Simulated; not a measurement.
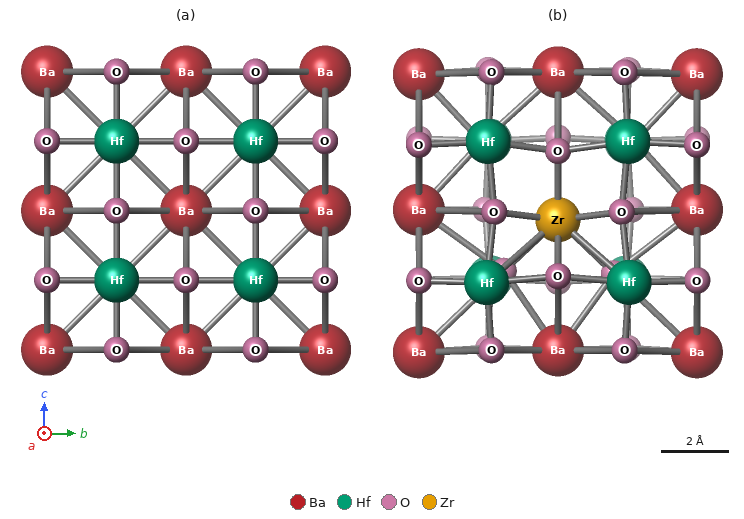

Left: perfect BaHfO₃. Right: the same region with one point defect, after relaxing the atoms in a supercell of 40 sites. The picture is a ball-and-stick view of the atoms within 6.0 Å of one point, in a slice 5.0 Å thick across the line of sight, seen along the a axis.

The calculation used an electronic-structure code, DFT, PBEsol, PAW, plane waves. Settings: plane-wave cutoff 420 eV; k-point mesh 1 × 1 × 1; mesh shifted by (0.25, 0.25, 0.25); collinear spin. Fermi-Dirac smearing of 0.01 eV. A uniform background neutralises the charged cell. The axes drawn are those of the host's conventional cell.

Which defect is it?

A barium atom is replaced by zirconium.

The charge state of the cell is +1.

How does the lattice respond?

In the host the Ba atom has 12 O at 2.94 Å; the Zr atom ends with 6 O at 2.16 to 2.48 Å. Of the host's atoms, an oxygen atom moves furthest from its site, by 0.54 Å. The Zr atom itself moves 0.94 Å from where it was put. The cell's net moment is 1.00 μB.

Limits of the set-up: the periodic images lie only 8.3 Å apart, so the values are limited by the cell's size; the cell is charged, on a uniform background, and energies carry no finite-size correction.

Timing: the PBEsol relaxation behind this (40 atoms in its input) took 17 s of wall time on one NVIDIA GB200 GPU, with 8 threads of Arm Neoverse V2. The command was `dft run in.yaml --threads 8 --pin off --max-ram 118750MiB --runs-dir r --events-out ev --progress --plain --backend cuda --devices 0, --max-vram 170GiB`. The machine was shared with other jobs. The program was a development build.
